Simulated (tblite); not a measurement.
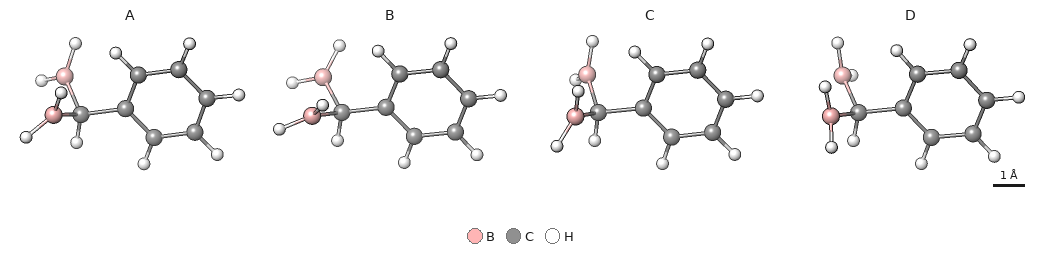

4 geometries from one relaxation of C$_{7}$H$_{10}$B$_{2}$, in shuffled order. A ball-and-stick model, seen at a tilt.

Computed with tblite, GFN2-xTB geometry optimisation, gas phase. 

### Put them in the order of the run, from the start to the converged end.

D, C, A, B. They are steps 0, 37, 44, 87, at +0.678 eV, +0.188 eV, +0.107 eV relative to the last. Over 87 geometry steps the energy falls by 0.678 eV. The largest moves after the best rigid fit, 1.45 Å, are those of H atoms. Largest moves by element: H 1.45 Å, C 0.11 Å, B 0.08 Å. Among the contacts that change: B–C 1.611 → 1.572 Å, B–H 1.187 → 1.169 Å, C–C 1.408 → 1.391 Å, C–C 1.511 → 1.499 Å. Bond angles that change, for instance: B–C–B 109.6° → 104.4°, H–B–H 115.6° → 119.9°, B–C–C 111.7° → 115.2°.

Timing: the GFN2-xTB geometry optimisation behind this (19 atoms in its input) took 0.99 s (wall time) on one thread of Arm Neoverse N1, with a peak memory of 0.18 GiB. The host was shared with other jobs.
